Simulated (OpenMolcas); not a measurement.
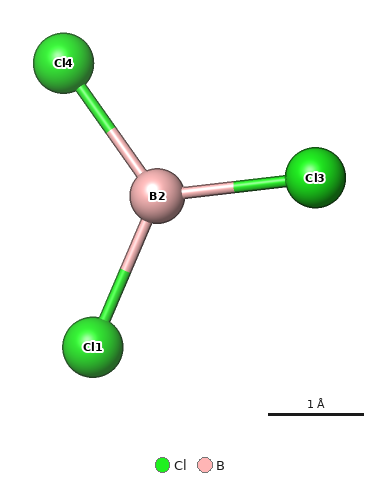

**Figure 1.** The structure as given in the input (ball-and-stick view, seen at a tilt; atoms are numbered from 1 in the order of the input). Bond lengths as drawn: B–Cl 1.74 Å.

## Run report: BCl₃, excited-state calculation (part 1 of 4)

System: BCl₃, SMILES ClB(Cl)Cl.
Method: CASSCF/ANO-L-VDZP (OpenMolcas 26.06).

The geometry comes from this level: PBE0-D4/def2-TZVP.

The program's output
```
--- Start Module: gateway ---

                                              &GATEWAY

                       available to each process: 1.9 GB of memory, 1 thread

++    Symmetry information:
      ---------------------

                    Character Table for C1

                             E
                    a        1  x, y, xy, Rz, z, xz, Ry, yz, Rx, I
--

++    Basis set information:
      ----------------------

      Basis set label: CL.ANO-L...3S2P.

      Electronic valence basis set:
      ------------------
      Associated Effective Charge  17.000000 au
      Associated Actual Charge     17.000000 au
      Nuclear Model: Point charge

      Shell  nPrim  nBasis  Cartesian Spherical Contaminant
         s      17       3        X
         p      12       2        X

      Basis set label: B.ANO-L...2S1P.

      Electronic valence basis set:
      ------------------
      Associated Effective Charge   5.000000 au
      Associated Actual Charge      5.000000 au
      Nuclear Model: Point charge

      Shell  nPrim  nBasis  Cartesian Spherical Contaminant
         s      14       2        X
         p       9       1        X

      Basis set label: CL.ANO-L...3S2P.

      Electronic valence basis set:
      ------------------
      Associated Effective Charge  17.000000 au
      Associated Actual Charge     17.000000 au
      Nuclear Model: Point charge

      Shell  nPrim  nBasis  Cartesian Spherical Contaminant
         s      17       3        X
         p      12       2        X
--

++    Molecular structure info:
      -------------------------

                    ************************************************
                    **** Cartesian Coordinates / bohr, angstrom ****
                    ************************************************

     Center  Label                x              y              z                     x              y              z
        1      CL1             -0.487398       0.975930       3.096014             -0.257920       0.516440       1.638340
        2      B2               0.000000       0.000000      -0.000019              0.000000       0.000000      -0.000010
        3      CL3              1.780141      -2.689194      -0.612271              0.942010      -1.423060      -0.324000
        4      CL4             -1.292762       1.713245      -2.483705             -0.684100       0.906610      -1.314320

                    ***************************************
                    *    InterNuclear Distances / bohr    *
                    ***************************************

               1 CL1           2 B2            3 CL3           4 CL4
    1 CL1      0.000000
    2 B2       3.282593        0.000000
    3 CL3      5.685617        3.282608        0.000000
    4 CL4      5.685552        3.282550        5.685636        0.000000

                    *******************************************
                    *    InterNuclear Distances / angstrom    *
                    *******************************************

               1 CL1           2 B2            3 CL3           4 CL4
    1 CL1      0.000000
    2 B2       1.737073        0.000000
    3 CL3      3.008699        1.737081        0.000000
    4 CL4      3.008665        1.737051        3.008709        0.000000
--

            Nuclear Potential Energy            230.17316170 au

--- Stop Module: gateway /rc=_RC_ALL_IS_WELL_ ---

--- Start Module: seward ---

                                              &SEWARD

                       available to each process: 1.9 GB of memory, 1 thread

               SEWARD will generate:
                  Multipole Moment integrals up to order  2
                  Kinetic Energy integrals
                  Nuclear Attraction integrals (point charge)
                  One-Electron Hamiltonian integrals
                  Velocity integrals
                  Orbital angular momentum around ( -0.0000  -0.0000   0.0000 )
                  Velocity quadrupole around ( -0.0000  -0.0000   0.0000 )
                  Two-Electron Repulsion integrals

                   Integrals are discarded if absolute value <: 1.00E-14
                   Integral cutoff threshold is set to       <: 1.00E-16

            Nuclear Potential Energy            230.17316170 au

      Basis set specifications :
      Symmetry species         a
      Basis functions           32

--- Stop Module: seward /rc=_RC_ALL_IS_WELL_ ---
--- Module seward spent 1 second ---

--- Start Module: rasscf ---

                                              &RASSCF

                       available to each process: 1.9 GB of memory, 1 thread

      Header of the ONEINT file:
      --------------------------

      OrdInt status: non-squared

      Cartesian coordinates in angstrom:
      -----------------------------------------------------
      No.  Label        X            Y            Z
      -----------------------------------------------------
       1   CL1       -0.25792000   0.51644000   1.63834000
       2   B2         0.00000000   0.00000000  -0.00001000
       3   CL3        0.94201000  -1.42306000  -0.32400000
       4   CL4       -0.68410000   0.90661000  -1.31432000
      -----------------------------------------------------
      Nuclear repulsion energy =  230.17316170

++    Wave function specifications:
      -----------------------------

      Number of closed shell electrons          50
      Number of electrons in active shells       6
      Max number of holes in RAS1 space          0
      Max nr of electrons in RAS3 space          0
      Number of inactive orbitals               25
      Number of active orbitals                  4
      Number of secondary orbitals               3
      Spin quantum number                      0.0
      State symmetry                             1
--

++    Orbital specifications:
      -----------------------

      Symmetry species                           1
                                                 a
      Frozen orbitals                            0
      Inactive orbitals                         25
      Active orbitals                            4
      RAS1 orbitals                              0
      RAS2 orbitals                              4
      RAS3 orbitals                              0
      Secondary orbitals                         3
      Deleted orbitals                           0
      Number of basis functions                 32
--

++    CI expansion specifications:
      ----------------------------

      Number of CSFs                            10
      Number of spin combinations               10
      Number of determinants                    16
      Number of root(s) required                 4
      Root chosen for geometry opt.              4
      CI roots used                              1     2     3     4
      weights                                0.250 0.250 0.250 0.250
      highest root included in the CI            4
      max. size of the explicit Hamiltonian     10
--

++    Optimization specifications:
      ----------------------------

      RASSCF algorithm: Conventional
      Maximum number of macro iterations       200
      Maximum number of SX iterations          100
      Threshold for RASSCF energy            1.000E-08
      Threshold for max MO rotation          1.000E-01
      Threshold for max BLB element          1.000E-04
      Level shift parameter                  5.000E-01
      Make Quasi-Newton update
--

      The MO-coefficients are taken from the file:
      step1.ScfOrb
      Title: SCF orbitals

      Total molecular charge    0.00

      Molecular orbitals exchanged:
        In symmetry  1 :  23  28

      ************************************************************************************************************************
      *                                            Wave function control section                                             *
      ************************************************************************************************************************

                                         RASSCF iterations: Energy and convergence statistics
                                         ----------------------------------------------------

          iter iter root      energy       change     param      element    value   shift minimum  type update hh:mm:ss
 Nr of preliminary CI iterations:   1
      Total energies have been shifted. Add                -1000.00 au
        1   1    5    0  -402.82245893    0.00E+00  -1.87E-02   20  30 1  4.84E-02*  0.37   0.00    SX    NO    0:00:00
        2   1    5    0  -402.82683104   -4.37E-03* -5.24E-03   20  30 1  1.36E-02*  0.38   0.00    SX    NO    0:00:00
        3   1    5    0  -402.82728538   -4.54E-04* -2.29E-03   20  30 1  5.96E-03*  0.38   0.00    SX    NO    0:00:00
        4   1    4    0  -402.82737187   -8.65E-05* -9.10E-04   20  30 1  2.38E-03*  0.38   0.00    SX    NO    0:00:00
        5   1    4    0  -402.82738796   -1.61E-05* -4.01E-04   20  30 1  9.86E-04*  0.39   1.44    LS   YES    0:00:00
        6   1    4    0  -402.82739118   -3.22E-06* -4.41E-04   25  31 1 -6.42E-04*  0.39   1.47    QN   YES    0:00:00
        7   1    3    0  -402.82739232   -1.14E-06* -9.52E-05   25  31 1 -1.65E-04*  0.39   1.05    QN   YES    0:00:00
        8   1    3    0  -402.82739239   -6.92E-08* -8.46E-05   25  31 1 -6.36E-05   0.39   1.89    LS   YES    0:00:00
        9   1    3    0  -402.82739239   -6.61E-09  -2.78E-05   17  30 1 -3.64E-05   0.39   0.63    QN   YES    0:00:00
      Convergence after  9 iterations
       10   1    3    0  -402.82739240   -4.05E-09  -2.78E-05   21  32 1  6.62E-06   0.39   0.63    QN   YES    0:00:00

      ************************************************************************************************************************
                                                      Wave function printout:
                       occupation of active orbitals, and spin coupling of open shells (u,d: Spin up or down)
      ************************************************************************************************************************

      Note: transformation to natural orbitals
      has been made, which may change the order of the CSFs.

      printout of CI-coefficients larger than  0.05 for root  1
      energy=   -1403.061114
      conf/sym  1111     Coeff  Weight
             1  2220  -0.97646 0.95347
             2  22ud   0.20266 0.04107

      printout of CI-coefficients larger than  0.05 for root  2
      energy=   -1402.777985
      conf/sym  1111     Coeff  Weight
             4  2u2d  -0.93883 0.88140
             5  2ud2  -0.06442 0.00415
             6  u22d   0.29095 0.08465
             9  ud22   0.16869 0.02846

      printout of CI-coefficients larger than  0.05 for root  3
      energy=   -1402.777981
      conf/sym  1111     Coeff  Weight
             4  2u2d   0.29095 0.08465
             6  u22d   0.93883 0.88140
             7  u2d2   0.06442 0.00415
             8  2022  -0.11929 0.01423
            10  0222   0.11928 0.01423

      printout of CI-coefficients larger than  0.05 for root  4
      energy=   -1402.692489
      conf/sym  1111     Coeff  Weight
             1  2220   0.20887 0.04363
             2  22ud   0.94338 0.88997
             3  2202  -0.10490 0.01100
             8  2022   0.16642 0.02770
            10  0222   0.16643 0.02770

      Natural orbitals and occupation numbers for root  1
      sym 1:   1.995435   1.995435   1.995020   0.014110

      Natural orbitals and occupation numbers for root  2
      sym 1:   1.995320   0.934046   2.000000   1.070634

      Natural orbitals and occupation numbers for root  3
      sym 1:   0.857944   1.975784   2.000000   1.166271

      Natural orbitals and occupation numbers for root  4
      sym 1:   1.944599   1.944610   1.197903   0.912888

      ************************************************************************************************************************
      *                                                    Final results                                                     *
      ************************************************************************************************************************

++    Final optimization conditions:
      ------------------------------

      Average CI energy                           -1402.82739240
      RASSCF energy for state  4                  -1402.69248923
      Super-CI energy                                -0.00000000
      RASSCF energy change                           -0.00000000
      Max change in MO coefficients              -4.099E-05
      Max non-diagonal density matrix element    -2.777E-05
      Maximum BLB matrix element                  6.625E-06
      (orbital pair  21,  32 in symmetry   1)
      Norm of electronic gradient            8.539E-03
--

      Final state energy(ies):
      ------------------------

::    RASSCF root number  1 Total energy:  -1403.06111394
::    RASSCF root number  2 Total energy:  -1402.77798515
::    RASSCF root number  3 Total energy:  -1402.77798126
::    RASSCF root number  4 Total energy:  -1402.69248923
      Von Neumann Entropy (Root   1) =  0.06059

      Mulliken population analysis for root number:  1
      -----------------------------------------------

++    Molecular charges:
      ------------------

      Mulliken charges per centre
      ---------------------------

                CL1     B2      CL3     CL4
      Total   17.1583  4.5250 17.1584 17.1583

      N-E     -0.1583  0.4750 -0.1584 -0.1583

      Total electronic charge=   56.000000

      Total            charge=   -0.000000
--

      Expectation values of various properties for root number:  1
      -----------------------------------------------------------

++    Molecular properties:
      ---------------------

      Charge (e):
                      =   -0.0000
      Dipole Moment (debye):
      Origin of the operator (angstrom)=   -0.0000   -0.0000    0.0000
                   X= -2.6256E-05               Y=  7.4062E-05               Z= -1.0966E-04           Total=  1.3491E-04
      Quadrupole Moment (debye*angstrom):
      Origin of the operator (angstrom)=   -0.0000   -0.0000    0.0000
                  XX= -4.9124E+01              XY=  1.5332E+00              XZ= -1.2543E-01              YY= -5.0363E+01
                  YZ= -8.4712E-02              ZZ= -5.1390E+01
      In traceless form (debye*angstrom)
                  XX=  1.7525E+00              XY=  2.2999E+00              XZ= -1.8814E-01              YY= -1.0578E-01
                  YZ= -1.2707E-01              ZZ= -1.6467E+00
--

      LoProp population analysis for root number:  1
      -----------------------------------------------

++    LoProp analysis:
      ----------------

++    Static properties:
      ------------------

      LoProp Charges per center

                   CL1      B2       CL3      CL4
      Nuclear     17.0000   5.0000  17.0000  17.0000
      Electronic -17.0315  -4.9054 -17.0316 -17.0315

      Total       -0.0315   0.0946  -0.0316  -0.0315
--

      Natural Bond Order analysis for root number:  1

++    Natural Bond Order analysis
      ---------------------------
      Based on LoProp computed density
      -------------------------------------------------------------------------------------
      Atom A       Atom B       Bond Order
      -------------------------------------------------------------------------------------
      NBO located      0.997 non-bonded electrons on atom CL1
      NBO located      1.000 non-bonded electrons on atom CL1
      NBO located      1.000 non-bonded electrons on atom CL1
      NBO located      1.000 non-bonded electrons on atom CL1
      NBO located      1.000 non-bonded electrons on atom CL1
      NBO located      0.995 non-bonded electrons on atom B2
      NBO located      0.976 non-bonded electrons on atom CL3
      NBO located      1.020 non-bonded electrons on atom CL3
      NBO located      0.997 non-bonded electrons on atom CL3
      NBO located      1.000 non-bonded electrons on atom CL3
      NBO located      1.000 non-bonded electrons on atom CL3
      NBO located      1.000 non-bonded electrons on atom CL3
      NBO located      1.000 non-bonded electrons on atom CL3
      NBO located      0.951 non-bonded electrons on atom CL4
      NBO located      0.997 non-bonded electrons on atom CL4
      NBO located      1.000 non-bonded electrons on atom CL4
      NBO located      1.000 non-bonded electrons on atom CL4
      NBO located      1.000 non-bonded electrons on atom CL4
      NBO located      1.000 non-bonded electrons on atom CL4
      The remaining    9.769 electrons are to be considered as diffuse
--

--

      Von Neumann Entropy (Root   2) =  0.99897

      Mulliken population analysis for root number:  2
      -----------------------------------------------

++    Molecular charges:
      ------------------

      Mulliken charges per centre
      ---------------------------

                CL1     B2      CL3     CL4
      Total   16.7913  5.0621 16.9166 17.2299

      N-E      0.2087 -0.0621  0.0834 -0.2299

      Total electronic charge=   56.000000

      Total            charge=   -0.000000
--

      Expectation values of various properties for root number:  2
      -----------------------------------------------------------

++    Molecular properties:
      ---------------------
```

Cost: the OpenMolcas run behind this (4 atoms in its input) took 12 s on one thread of Arm Neoverse V2. The command was `pymolcas step2.inp > step2.log`. The host was shared, so the time is rough.
